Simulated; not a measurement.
# BePd3: a trial structure relaxed, part 2 of 4

Aim: relax BePd3 from this start, A15 type (Pm-3n, No. 223), and see where it ends.

DFT PBE, scalar-relativistic, plane waves, PAW. The steps go on from the part before.

### Step 3. A loose first relaxation

Input file input.yaml:

```yaml
crystal:
  lattice:
    - [4.7480825876, 0.0, 0.0]
    - [0.0, 4.7480825876, 0.0]
    - [0.0, 0.0, 4.7480825876]
  atoms:
    - { symbol: Be, position: [0.0, 0.0, 0.0] }
    - { symbol: Be, position: [0.5, 0.5, 0.5] }
    - { symbol: Pd, position: [0.0, 0.5, 0.25] }
    - { symbol: Pd, position: [0.0, 0.5, 0.75] }
    - { symbol: Pd, position: [0.25, 0.0, 0.5] }
    - { symbol: Pd, position: [0.75, 0.0, 0.5] }
    - { symbol: Pd, position: [0.5, 0.75, 0.0] }
    - { symbol: Pd, position: [0.5, 0.25, 0.0] }
basis:
  ecutwfc: 420
kpoints:
  mp_grid: { grid: [4, 4, 4] }
hamiltonian:
  xc: pbe
scf:
  occupations: { method: gaussian, width: 0.1 }
  lower_state_search: "off"
output:
  forces: true
  stress: true
  eigenvalues: true
relax:
  adjacent_minimum: "off"
  f_tol: 0.04
  max_steps: 70
  cell: { stress_tol: 0.4 }
```

Run with:

```
$ dft run input.yaml --threads 1 --pin off --max-ram 2560MiB --backend cpu --events-out ev --progress --plain --runs-dir out
```

Standard output:

```text
Warning: RAYON_NUM_THREADS=1 ignored (pool sized by the plan → 1); use --threads N
Engine: dft, aarch64-unknown-linux-gnu
Pseudopotentials: kind: paw
Pseudopotential: Be, paw, valence charge 2, recommended cutoff 420 eV (normal), Be.paw
Pseudopotential: Pd, paw, valence charge 18, recommended cutoff 420 eV (normal), Pd.paw
Functional definition: PBE
  parameter kappa = 0.804
  parameter beta = 0.06672455060314922
  exchange = pbe_x(kappa = kappa, mu = beta*pi^2/3)
  correlation = pbe_c(beta = beta)
Crystal: 8 atoms, lattice volume = 107.042 Å³
Basis set: ecut = 420 eV, 2103 PW (Γ), exchange–correlation on 64×64×64 points (8 copies of the dense FFT grid, shifted against one another)
Bands: 68, of which v1, the nominal top of the filled ones, is band 56 counted from 1 (55 counted from 0)
Symmetry: 48 space group operations
Space group: Pm-3n (ITA 223), of the structure as read, at distance tolerance 4.7e-5 Å
k-points: 10 of 64
Non-local potential: Be, projectors of the file, l = 0: 2, l = 1: 2, l = 2: 1
Non-local potential: Pd, projectors of the file, l = 0: 2, l = 1: 2, l = 2: 2, l = 3: 1
PAW form: soft (Blöchl's): semilocal exchange-correlation on the pseudo side does not see the compensation charge
PAW one-centre angular grid: Be, 110 points (default); XC on 64 Gauss nodes
PAW one-centre angular grid: Pd, 590 points (default); XC on 64 Gauss nodes
Initial density: superposition of atomic densities (neutral atoms: chi_scale 0, normalization atom), corrected by the library's trained network
Initial wavefunctions: pseudopotential atomic-orbital guess
Functional: x = pbe(κ = 0.804, μ = 0.2195149727645171), c = pbe(β = 0.06672455060314922)
SCF iter   1: F=—  HF=-42022.129182 eV  |F-HF|=—  |Δ(HF+E_count)|=         —  Δρ=7.39e-3  dr2=1.44e-2  ethr=1.77e-3  ⟨swp⟩=5.5  Hψ=2554  notcnv=0  defer=7
preconditioner: auto → Kerker (q_TF=auto, 2.749 Å⁻¹)  [metal: Δε(μ)=0.072 eV  Ē_g=8.067 eV  σ=0.100 eV  W_gap=0.39  n_scr=32 (ndim 8)  ℏωp=28.7 eV  f_vac=0.000  D(μ)=5.30/eV (n_scr^D=56)]
SCF iter   2: F=—  HF=-42022.126948 eV  |F-HF|=—  |Δ(HF+E_count)|=   2.23e-3  Δρ=3.69e-3  dr2=3.73e-3  ethr=1.28e-5  ⟨swp⟩=1.2  Hψ=798  notcnv=0  defer=9
SCF iter   3: F=—  HF=-42022.126123 eV  |F-HF|=—  |Δ(HF+E_count)|=   8.25e-4  Δρ=5.87e-4  dr2=1.98e-4  ethr=3.33e-6  ⟨swp⟩=2.6  Hψ=1176  notcnv=0  defer=9
SCF iter   4: F=—  HF=-42022.126094 eV  |F-HF|=—  |Δ(HF+E_count)|=   2.91e-5  Δρ=1.85e-4  dr2=3.03e-5  ethr=1.77e-7  ⟨swp⟩=2.5  Hψ=1029  notcnv=0  defer=9
SCF iter   5: F=—  HF=-42022.125936 eV  |F-HF|=—  |Δ(HF+E_count)|=   1.58e-4  Δρ=4.95e-5  dr2=3.31e-6  ethr=2.71e-8  ⟨swp⟩=2.0  Hψ=908  notcnv=0  defer=9
SCF iter   6: F=—  HF=-42022.125935 eV  |F-HF|=—  |Δ(HF+E_count)|=   7.39e-7  Δρ=1.45e-5  dr2=2.95e-7  ethr=2.96e-9  ⟨swp⟩=2.1  Hψ=881  notcnv=0  defer=9
SCF iter   7: F=-42022.125935 eV  HF=-42022.125935 eV  |F-HF|=3.71e-9  |Δ(HF+E_count)|=   6.17e-8  Δρ=2.19e-6  dr2=6.13e-9  ethr=8.93e-11  ⟨swp⟩=8.7  Hψ=2523  notcnv=0
SCF 1 converged in 7 iterations: F = -42022.125935 eV  dr2 = 6.13e-9
relax step   1: F+E_penalty+E_count = -42022.12593516 eV  Δ(F+E_penalty+E_count) = +0.000e0 eV  max|allowed force component| = 2.212e-17 eV/Å  Δτ_max = 0.0000 Å  P = +12.869 GPa  Ω = 107.042 Å³  (7 SCF iters, dr2 threshold 1.00e-7 eV, accepted)
Crystal: 8 atoms, lattice volume = 119.145 Å³
Basis set: ecut = 420 eV, 2325 PW (Γ), exchange–correlation on 64×64×64 points (8 copies of the dense FFT grid, shifted against one another)
Initial density: handed on by an earlier stage of this run
Initial wavefunctions: those handed on with the density
iter 1 solved again at ethr=5.83e-4 eV; its pass at ethr=3.10e-3 eV (dr2=6.53e-1 eV) is discarded
SCF iter   1: F=—  HF=-42022.492800 eV  |F-HF|=—  |Δ(HF+E_count)|=         —  Δρ=1.71e-2  dr2=6.63e-1  ethr=5.83e-4  ⟨swp⟩=1.1  Hψ=2817  notcnv=0
preconditioner: auto → Kerker (q_TF=auto, 2.700 Å⁻¹)  [metal: Δε(μ)=0.034 eV  Ē_g=7.427 eV  σ=0.100 eV  W_gap=0.19  n_scr=32 (ndim 8)  ℏωp=27.2 eV  f_vac=0.000  D(μ)=8.41/eV (n_scr^D=80)]
SCF iter   2: F=—  HF=-42022.394344 eV  |F-HF|=—  |Δ(HF+E_count)|=   9.85e-2  Δρ=9.45e-3  dr2=2.19e-1  ethr=5.83e-4  ⟨swp⟩=2.0  Hψ=745  notcnv=0
SCF iter   3: F=—  HF=-42022.343313 eV  |F-HF|=—  |Δ(HF+E_count)|=   5.10e-2  Δρ=1.91e-3  dr2=1.06e-2  ethr=1.95e-4  ⟨swp⟩=2.0  Hψ=866  notcnv=0
SCF iter   4: F=—  HF=-42022.340761 eV  |F-HF|=—  |Δ(HF+E_count)|=   2.55e-3  Δρ=5.06e-4  dr2=2.91e-4  ethr=9.50e-6  ⟨swp⟩=1.5  Hψ=797  notcnv=0
SCF iter   5: F=—  HF=-42022.340429 eV  |F-HF|=—  |Δ(HF+E_count)|=   3.32e-4  Δρ=9.44e-5  dr2=8.08e-6  ethr=2.60e-7  ⟨swp⟩=2.0  Hψ=906  notcnv=0
SCF iter   6: F=-42022.340430 eV  HF=-42022.340430 eV  |F-HF|=2.81e-8  |Δ(HF+E_count)|=   4.42e-7  Δρ=1.99e-5  dr2=2.75e-7  ethr=7.14e-10  ⟨swp⟩=7.9  Hψ=2795  notcnv=0
SCF 2 converged in 6 iterations: F = -42022.340430 eV  dr2 = 2.75e-7
relax step   2: F+E_penalty+E_count = -42022.34042986 eV  Δ(F+E_penalty+E_count) = -2.145e-1 eV  max|allowed force component| = 8.298e-17 eV/Å  Δτ_max = 0.0000 Å  P = -5.136 GPa  Ω = 119.145 Å³  energy of the carried Pulay correction = -5.479e-3 eV  (6 SCF iters, dr2 threshold 8.00e-7 eV, accepted)
Crystal: 8 atoms, lattice volume = 115.423 Å³
Basis set: ecut = 420 eV, 2301 PW (Γ), exchange–correlation on 64×64×64 points (8 copies of the dense FFT grid, shifted against one another)
iter 1 solved again at ethr=5.14e-5 eV; its pass at ethr=3.10e-3 eV (dr2=5.76e-2 eV) is discarded
SCF iter   1: F=—  HF=-42022.424821 eV  |F-HF|=—  |Δ(HF+E_count)|=         —  Δρ=4.93e-3  dr2=5.12e-2  ethr=5.14e-5  ⟨swp⟩=1.4  Hψ=2716  notcnv=0
preconditioner: auto → Kerker (q_TF=auto, 2.715 Å⁻¹)  [metal: Δε(μ)=0.067 eV  Ē_g=7.447 eV  σ=0.100 eV  W_gap=0.36  n_scr=32 (ndim 8)  ℏωp=27.7 eV  f_vac=0.000  D(μ)=5.91/eV (n_scr^D=56)]
SCF iter   2: F=—  HF=-42022.416668 eV  |F-HF|=—  |Δ(HF+E_count)|=   8.15e-3  Δρ=2.67e-3  dr2=1.61e-2  ethr=4.57e-5  ⟨swp⟩=1.0  Hψ=680  notcnv=0
SCF iter   3: F=—  HF=-42022.412742 eV  |F-HF|=—  |Δ(HF+E_count)|=   3.93e-3  Δρ=5.56e-4  dr2=8.46e-4  ethr=1.44e-5  ⟨swp⟩=1.6  Hψ=699  notcnv=0
SCF iter   4: F=—  HF=-42022.412515 eV  |F-HF|=—  |Δ(HF+E_count)|=   2.27e-4  Δρ=1.54e-4  dr2=2.81e-5  ethr=7.56e-7  ⟨swp⟩=2.1  Hψ=957  notcnv=0
SCF iter   5: F=—  HF=-42022.412297 eV  |F-HF|=—  |Δ(HF+E_count)|=   2.18e-4  Δρ=3.05e-5  dr2=6.28e-7  ethr=7.14e-10  ⟨swp⟩=4.0  Hψ=2746  notcnv=0
SCF iter   6: F=-42022.412297 eV  HF=-42022.412297 eV  |F-HF|=3.73e-9  |Δ(HF+E_count)|=   1.14e-7  Δρ=6.12e-6  dr2=3.64e-8  ethr=5.60e-10  ⟨swp⟩=2.0  Hψ=2016  notcnv=0
SCF 3 converged in 6 iterations: F = -42022.412297 eV  dr2 = 3.64e-8
relax step   3: F+E_penalty+E_count = -42022.41229716 eV  Δ(F+E_penalty+E_count) = -7.187e-2 eV  max|allowed force component| = 5.132e-17 eV/Å  Δτ_max = 0.0000 Å  P = -0.768 GPa  Ω = 115.423 Å³  energy of the carried Pulay correction = -3.857e-3 eV  (6 SCF iters, dr2 threshold 8.00e-7 eV, accepted)
Crystal: 8 atoms, lattice volume = 114.848 Å³
Basis set: ecut = 420 eV, 2205 PW (Γ), exchange–correlation on 64×64×64 points (8 copies of the dense FFT grid, shifted against one another)
iter 1 solved again at ethr=9.30e-7 eV; its pass at ethr=3.10e-3 eV (dr2=1.04e-3 eV) is discarded
SCF iter   1: F=—  HF=-42022.414507 eV  |F-HF|=—  |Δ(HF+E_count)|=         —  Δρ=7.63e-4  dr2=1.24e-3  ethr=9.30e-7  ⟨swp⟩=2.3  Hψ=2625  notcnv=0
preconditioner: auto → Kerker (q_TF=auto, 2.717 Å⁻¹)  [metal: Δε(μ)=0.076 eV  Ē_g=7.522 eV  σ=0.100 eV  W_gap=0.41  n_scr=32 (ndim 8)  ℏωp=27.7 eV  f_vac=0.000  D(μ)=5.99/eV (n_scr^D=56)]
SCF iter   2: F=—  HF=-42022.414318 eV  |F-HF|=—  |Δ(HF+E_count)|=   1.89e-4  Δρ=4.15e-4  dr2=3.91e-4  ethr=9.30e-7  ⟨swp⟩=1.0  Hψ=680  notcnv=0
SCF iter   3: F=—  HF=-42022.413968 eV  |F-HF|=—  |Δ(HF+E_count)|=   3.50e-4  Δρ=9.22e-5  dr2=2.34e-5  ethr=3.49e-7  ⟨swp⟩=1.6  Hψ=699  notcnv=0
SCF iter   4: F=—  HF=-42022.413961 eV  |F-HF|=—  |Δ(HF+E_count)|=   6.82e-6  Δρ=2.57e-5  dr2=8.31e-7  ethr=2.09e-8  ⟨swp⟩=1.8  Hψ=796  notcnv=0
iter 5 did not close the SCF: its close was put off for the readings that it lacked (scf_convergence_deferred on its scf_iter line)
SCF iter   5: F=-42022.413961 eV  HF=-42022.413961 eV  |F-HF|=9.90e-10  |Δ(HF+E_count)|=   2.48e-7  Δρ=5.47e-6  dr2=2.16e-8  ethr=7.42e-10  ⟨swp⟩=2.0  Hψ=983  notcnv=0
SCF iter   6: F=-42022.413961 eV  HF=-42022.413961 eV  |F-HF|=2.04e-10  |Δ(HF+E_count)|=   2.21e-9  Δρ=9.12e-7  dr2=5.63e-10  ethr=1.93e-11  ⟨swp⟩=1.0  Hψ=1868  notcnv=0
SCF 4 converged in 6 iterations: F = -42022.413961 eV  dr2 = 5.63e-10
relax step   4: F+E_penalty+E_count = -42022.41396062 eV  Δ(F+E_penalty+E_count) = -1.663e-3 eV  max|allowed force component| = 5.262e-17 eV/Å  Δτ_max = 0.0000 Å  P = -0.013 GPa  Ω = 114.848 Å³  energy of the carried Pulay correction = -3.602e-3 eV  (6 SCF iters, dr2 threshold 8.00e-7 eV, accepted)
Basis set: ecut = 420 eV, 2205 PW (Γ), exchange–correlation on 72×72×72 points (8 copies of the dense FFT grid, shifted against one another)
Initial wavefunctions: pseudopotential atomic-orbital guess (no wavefunctions were taken with the density)
iter 1 solved again at ethr=3.98e-7 eV; its pass at ethr=3.10e-3 eV (dr2=4.45e-4 eV) is discarded
SCF iter   1: F=—  HF=-42022.416498 eV  |F-HF|=—  |Δ(HF+E_count)|=         —  Δρ=3.79e-4  dr2=6.16e-6  ethr=3.98e-7  ⟨swp⟩=2.4  Hψ=3967  notcnv=0
preconditioner: auto → Kerker (q_TF=auto, 2.717 Å⁻¹)  [metal: Δε(μ)=0.078 eV  Ē_g=7.530 eV  σ=0.100 eV  W_gap=0.41  n_scr=32 (ndim 8)  ℏωp=27.7 eV  f_vac=0.000  D(μ)=6.03/eV (n_scr^D=56)]
SCF iter   2: F=—  HF=-42022.416642 eV  |F-HF|=—  |Δ(HF+E_count)|=   1.43e-4  Δρ=1.93e-4  dr2=1.56e-6  ethr=5.50e-9  ⟨swp⟩=2.4  Hψ=1226  notcnv=0
SCF iter   3: F=—  HF=-42022.416737 eV  |F-HF|=—  |Δ(HF+E_count)|=   9.56e-5  Δρ=1.41e-5  dr2=1.27e-8  ethr=1.39e-9  ⟨swp⟩=2.9  Hψ=1282  notcnv=0
iter 4 did not close the SCF: its close was put off for the readings that it lacked (scf_convergence_deferred on its scf_iter line)
SCF iter   4: F=-42022.416738 eV  HF=-42022.416738 eV  |F-HF|=2.62e-10  |Δ(HF+E_count)|=   4.46e-7  Δρ=1.01e-6  dr2=5.63e-10  ethr=1.13e-11  ⟨swp⟩=2.0  Hψ=962  notcnv=0
iter 5 did not close the SCF: its close was put off for the readings that it lacked (scf_convergence_deferred on its scf_iter line)
SCF iter   5: F=-42022.416738 eV  HF=-42022.416738 eV  |F-HF|=0.00e0  |Δ(HF+E_count)|=  4.66e-10  Δρ=1.42e-7  dr2=1.47e-11  ethr=1.00e-12  ⟨swp⟩=1.4  Hψ=687  notcnv=0
SCF iter   6: F=-42022.416738 eV  HF=-42022.416738 eV  |F-HF|=7.28e-12  |Δ(HF+E_count)|=  1.46e-11  Δρ=2.59e-8  dr2=9.94e-13  ethr=1.00e-12  ⟨swp⟩=1.2  Hψ=1436  notcnv=0
SCF 5 converged in 6 iterations: F = -42022.416738 eV  dr2 = 9.94e-13
relax step   5: F+E_penalty+E_count = -42022.41673769 eV  Δ(F+E_penalty+E_count) = -2.777e-3 eV  max|allowed force component| = 6.043e-17 eV/Å  Δτ_max = 0.0000 Å  P = -0.041 GPa  Ω = 114.848 Å³  stress off target by 4.08e-2 GPa  SCF on the basis re-selected at this cell (its energy is not comparable with the rows above)  (6 SCF iters)
basis re-selected at this cell: Δ(F+E_penalty+E_count) = -2.777e-3 eV, ΔP = -0.028 GPa vs the last step (what re-selecting the basis moved, of the pressure what is left beyond the Pulay correction that the steps carried, after the strain that the cell walked since its last selection, with what the two solves' SCF thresholds leave and, on support functions, any second-order correction that the steps lacked; it is no measure of the basis error at this ecutwfc). The dense FFT grid was sized anew with the basis: this SCF ran on 36×36×36 points, the steps before it on 32×32×32, so part of this shift can come from that change (see relax.cell in the input reference). This SCF's stress stands 4.08e-2 GPa from its target on what of the cell is left free (relax.cell.stress_tol is 4.00e-1 GPa) and its largest allowed force component is 6.04e-17 eV/Å (relax.f_tol is 4.00e-2 eV/Å): within both
SCF converged after 6 iterations
Free energy (F): -42022.416738 eV
Harris-Foulkes:  -42022.416738 eV  (|F-HF|=7.28e-12)
Internal energy: -42022.386595 eV  (E = F + TS)
E sigma→0 (E₀):  -42022.401666 eV
Entropy (-TS):   -0.030142 eV (-3.768 meV/atom)
Fermi energy:    16.106686 eV
--- Per-component energies (eV) ---
  E_band       = -1165.654733
  E_kinetic    = 3118.558394
  E_local      = -13149.874882  (includes V_loc(G=0)·N_el)
  E_nonlocal   = 1312.678942
  E_hartree    = 5421.513290
  E_xc         = -1048.684381
  E_vxc        = -1307.600675  (∫ρ·V_xc dr)
  E_paw        = -22622.232539  (= ΣΔE_a)
  E_vpaw       = -1982.444534  (= ΣTr[D̂ρ^β])
  E_aug_tail   = 0.001364  (compensation charges beyond the density's cutoff)
  E_ewald      = -15054.346783
  E_smearing   = -0.030142  (= −TS)
  E_closure    = 0.000000  (closes the sum)
  Σ components = -42022.416738   (vs F -42022.416738, Δ=0.00e0)
--- Forces (eV/Å), atoms counted from 1 ---
  atom   1  Be     0.00000000     0.00000000    -0.00000000
  atom   2  Be    -0.00000000     0.00000000    -0.00000000
  atom   3  Pd     0.00000000    -0.00000000     0.00000000
  atom   4  Pd    -0.00000000     0.00000000    -0.00000000
  atom   5  Pd     0.00000000     0.00000000    -0.00000000
  atom   6  Pd    -0.00000000    -0.00000000     0.00000000
  atom   7  Pd    -0.00000000     0.00000000    -0.00000000
  atom   8  Pd     0.00000000    -0.00000000     0.00000000
  max |Σ_I F_I| component: 1.62e-17 eV/Å
--- Stress (GPa, compression-positive) ---
       -0.040794      -0.000000       0.000000
       -0.000000      -0.040794       0.000000
        0.000000       0.000000      -0.040794
  P = ⅓ Tr σ = -0.0408 GPa (-0.408 kbar)
--- Band table (eV; the first three rows and the last of 10) ---
  k-point 0: bands = ["-67.9566", "-67.9385", "-67.9385", "-67.8549", "-67.8549", "-67.8549", "-34.1399", "-34.1399", "-34.0914", "-33.6907", "-33.6907", "-33.6907", "-33.5751", "-33.5751", "-33.5751", "-33.5679", "-33.5679", "-33.5679", "-33.5351", "-33.5351", "-33.5351", "-33.3671", "-33.3671", "-33.3671", "8.6689", "11.0425", "11.0425", "11.2539", "11.3557", "11.3673", "11.3673", "11.3673", "12.0456", "12.0456", "12.0456", "12.6992", "13.3478", "13.3478", "13.3478", "13.4801", "13.4801", "13.7838", "13.7838", "13.7838", "14.8524", "14.8524", "14.8524", "15.3927", "15.3927", "15.7046", "15.7046", "15.7046", "15.7071", "15.7071", "15.7071", "18.1334", "18.1334", "18.1334", "18.2279", "18.2279", "19.1661", "21.6037", "21.6037", "21.6037", "22.4955", "24.4129", "24.4129", "24.7497"]
  k-point 1: bands = ["-67.9519", "-67.9404", "-67.9285", "-67.8680", "-67.8549", "-67.8549", "-34.1363", "-34.1180", "-34.0115", "-33.6871", "-33.6871", "-33.6725", "-33.5916", "-33.5888", "-33.5888", "-33.5631", "-33.5523", "-33.5523", "-33.5405", "-33.5405", "-33.5399", "-33.4804", "-33.3673", "-33.3673", "9.0976", "10.8062", "10.9646", "11.0892", "11.5253", "11.5253", "11.7499", "11.8996", "12.1992", "12.2139", "12.2139", "12.8009", "12.8285", "12.9020", "12.9020", "13.3128", "13.6673", "13.7092", "14.0256", "14.0256", "14.6412", "14.8367", "14.8367", "15.1411", "15.2077", "15.6695", "15.6695", "15.7946", "15.7946", "15.8232", "15.8609", "16.0547", "17.9354", "17.9354", "18.0008", "18.6768", "20.9143", "20.9143", "21.0416", "21.1157", "23.1549", "23.1715", "24.8387", "24.8387"]
  k-point 2: bands = ["-67.9454", "-67.9454", "-67.8991", "-67.8991", "-67.8549", "-67.8549", "-34.1267", "-34.1267", "-33.7514", "-33.7514", "-33.6838", "-33.6838", "-33.6301", "-33.6301", "-33.5927", "-33.5927", "-33.5532", "-33.5532", "-33.5515", "-33.5515", "-33.5388", "-33.5388", "-33.3675", "-33.3675", "10.1618", "10.1618", "10.8583", "10.8583", "11.7518", "11.7518", "11.8317", "11.8317", "12.2085", "12.2085", "12.9914", "12.9914", "13.1164", "13.1164", "13.1175", "13.1175", "13.6232", "13.6232", "13.6266", "13.6266", "14.3611", "14.3611", "14.8310", "14.8310", "15.0191", "15.0191", "15.6370", "15.6370", "15.9162", "15.9162", "16.3593", "16.3593", "17.4178", "17.4178", "18.1538", "18.1538", "20.4074", "20.4074", "21.1354", "21.1354", "24.3466", "24.3466", "24.9205", "24.9205"]
  k-point 9: bands = ["-67.8999", "-67.8999", "-67.8999", "-67.8999", "-67.8999", "-67.8999", "-33.7584", "-33.7584", "-33.7584", "-33.7584", "-33.7584", "-33.7584", "-33.6587", "-33.6587", "-33.5854", "-33.5854", "-33.5854", "-33.5854", "-33.5854", "-33.5854", "-33.5591", "-33.5591", "-33.5591", "-33.5591", "11.5359", "11.5359", "12.2692", "12.2692", "12.2692", "12.2692", "12.2692", "12.2692", "12.7170", "12.7170", "12.7170", "12.7170", "12.7170", "12.7170", "13.5137", "13.5137", "13.5137", "13.5137", "13.5137", "13.5137", "13.5537", "13.5537", "13.5537", "13.5537", "14.9457", "14.9457", "14.9457", "14.9457", "14.9457", "14.9457", "16.4824", "16.4824", "16.4824", "16.4824", "16.4824", "16.4824", "17.0531", "17.0531", "25.4590", "25.4590", "25.4590", "25.4590", "25.4590", "25.4590"]
--- Relaxed structure (4 steps of the walk, 4 accepted, 1 SCFs on fresh bases) ---
  F+E_penalty+E_count = -42022.41673769 eV   max|allowed force component| = 6.043e-17 eV/Å   (the final SCF, on the basis selected at the relaxed cell)
  cell:  # Å, volume = 114.8476 Å³
    - [4.860795158452138, 3.3061797378647544e-33, -1.2518544638517031e-33]
    - [3.562970397116386e-33, 4.860795158452138, 2.5679065925163143e-34]
    - [-1.5086451231033345e-33, 2.5679065925163143e-34, 4.860795158452138]
  atoms:
    - { symbol: Be, position: [-6.361093043395093e-34, -2.0598026294620453e-36, -5.899485992587446e-35] }
    - { symbol: Be, position: [0.49999999999999994, 0.49999999999999994, 0.49999999999999994] }
    - { symbol: Pd, position: [1.4598190943161795e-34, 0.49999999999999994, 0.24999999999999997] }
    - { symbol: Pd, position: [4.662548105869471e-34, 0.49999999999999994, 0.75] }
    - { symbol: Pd, position: [0.24999999999999997, -1.0228768596100365e-33, 0.49999999999999994] }
    - { symbol: Pd, position: [0.75, -6.4852093556831945e-34, 0.49999999999999994] }
    - { symbol: Pd, position: [0.49999999999999994, 0.75, -1.5364014997705355e-34] }
    - { symbol: Pd, position: [0.49999999999999994, 0.24999999999999997, 2.118427781223657e-34] }
```

It took 20 s on 1 thread of Arm Neoverse V2, shared host; peak memory 0.38 GiB.

The steps of the relaxation:

| step | energy from step 1 (eV/cell) | largest force component (eV/Å) | pressure (GPa) | volume (Å³) |
| --- | --- | --- | --- | --- |
| 1 | 0.0000 | 0.0000 | 12.87 | 107.04 |
| 2 | -0.2145 | 0.0000 | -5.14 | 119.14 |
| 3 | -0.2864 | 0.0000 | -0.77 | 115.42 |
| 4 | -0.2880 | 0.0000 | -0.01 | 114.85 |
| 5 | -0.2908 | 0.0000 | -0.04 | 114.85 |

Step 1 is the start. Step 5 repeats the geometry before it on a plane-wave basis chosen anew for that cell, so its energy need not be comparable with the rows above.

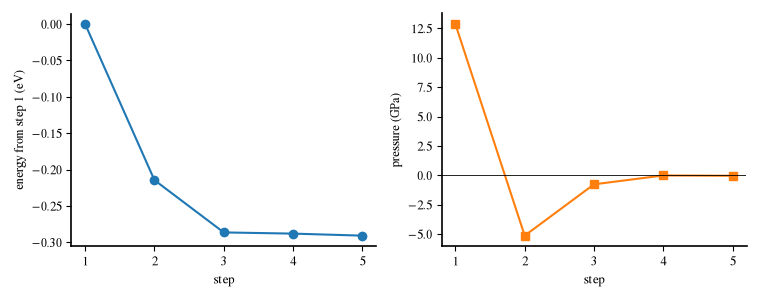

Energy and pressure along the relaxation.

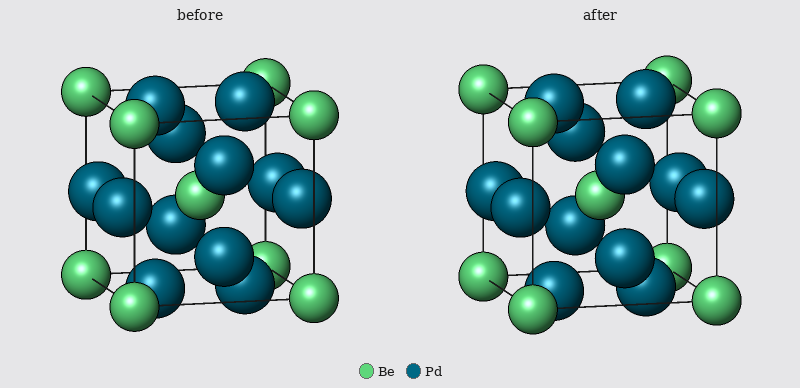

The structure before (left) and after (right) the relaxation, drawn at the same scale.

|  | before | after | change |
| --- | --- | --- | --- |
| a (Å) | 4.748 | 4.861 | +2.4 % |
| b (Å) | 4.748 | 4.861 | +2.4 % |
| c (Å) | 4.748 | 4.861 | +2.4 % |
| volume (Å³/atom) | 13.38 | 14.36 | +7.3 % |
| shortest distance (Å) | 2.374 | 2.430 | +2.4 % |
| space group (0.01 Å) | Pm-3n | Pm-3n | same |

The run keeps the 48 symmetry operations of the start, so it could not have lowered the symmetry.

(Continued in part 3 of 4.)
